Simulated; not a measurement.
The calculation's input:

```
crystal:
  periodic: [false, false, false]
  atoms:
    - {symbol: C, position_ang: [1.778007, 0.970110, -0.881296]}
    - {symbol: O, position_ang: [0.517609, 0.656484, -0.400857]}
    - {symbol: O, position_ang: [-2.004789, 1.627993, 0.717860]}
    - {symbol: O, position_ang: [-1.578387, 1.581179, -2.164355]}
    - {symbol: O, position_ang: [-1.883265, -0.937121, -0.713985]}
    - {symbol: Ti, position_ang: [-1.236376, 0.731974, -0.624936]}
    - {symbol: H, position_ang: [1.720033, 1.558979, -1.814879]}
    - {symbol: H, position_ang: [2.356180, 0.051851, -1.087425]}
    - {symbol: H, position_ang: [2.341630, 1.562667, -0.138736]}
    - {symbol: H, position_ang: [-1.631425, 1.956708, 1.539990]}
    - {symbol: H, position_ang: [-1.804306, 1.198265, -3.016731]}
    - {symbol: H, position_ang: [-2.672734, -1.285998, -0.290283]}
basis:
  gaussian: {orbitals: def2-SVPD}
hamiltonian: {xc: {name: PBE0}}
output: {forces: true, orbitals: {seedname: orbitals}}
```

Run with:

```sh
dft run input.yaml --threads 2 --pin off --max-ram 6090MiB --events-out events.jsonl --progress --plain --runs-dir runs
```

Geometry: PBE0-D4/def2-SVP.

All numbers below come from isolated molecule in a Gaussian basis; Kohn-Sham density functional theory, functional PBE0.

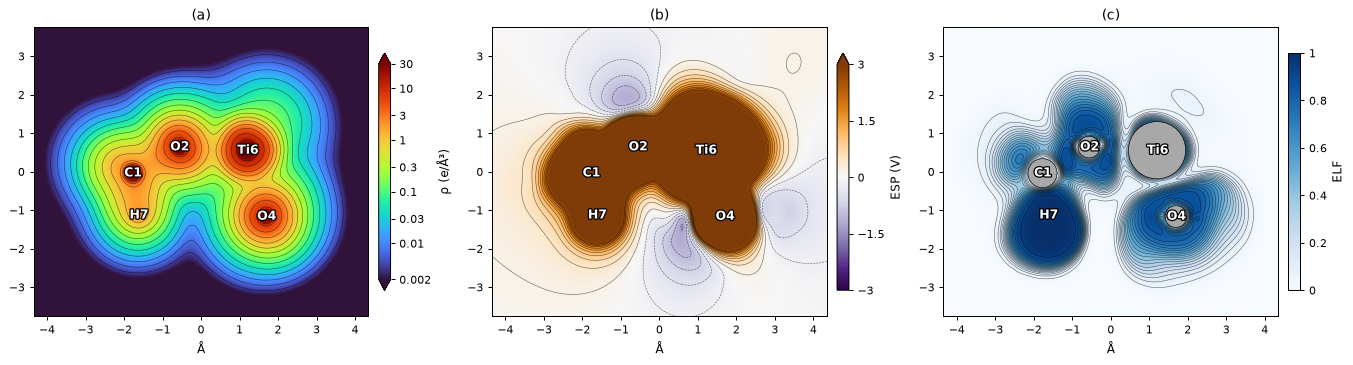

CH₆O₄Ti (SMILES C[O][Ti]([OH])([OH])[OH]). (a) total electron density; (b) molecular electrostatic potential; (c) ELF on the plane of atoms C1, O2 and Ti6. Grey discs cover the atomic cores in the ELF map.

What do the fields say about this system?

- The plane passes through C, O, Ti and H nuclei.
- C–O (1.38 Å): ρ at the midpoint is about 2.1 e/Å³, with its minimum of 1.8 e/Å³ about 0.5 Å from C; the ELF peaks at about 0.90 between the atoms, as expected for a shared but strongly polarised pair.
- Ti–O (1.77 Å): ρ is about 1.1 e/Å³ halfway; the ELF peaks at about 0.80 in the valence shell of O, 0.6 Å from its nucleus, and drops to about 0.25 between the two atoms.
- C–H (1.11 Å): ρ at the midpoint is about 1.9 e/Å³; the ELF climbs to about 1 towards the hydrogen, as it does in any bond to H: a covalent bond by its length.
- Outside the dense part of the molecule the potential is most negative (−1.3 V) near O4.

Timing: the run behind this (12 atoms in its input) needed 11 s on 2 threads of Arm Neoverse V1. The host was shared, and the program was a development build.
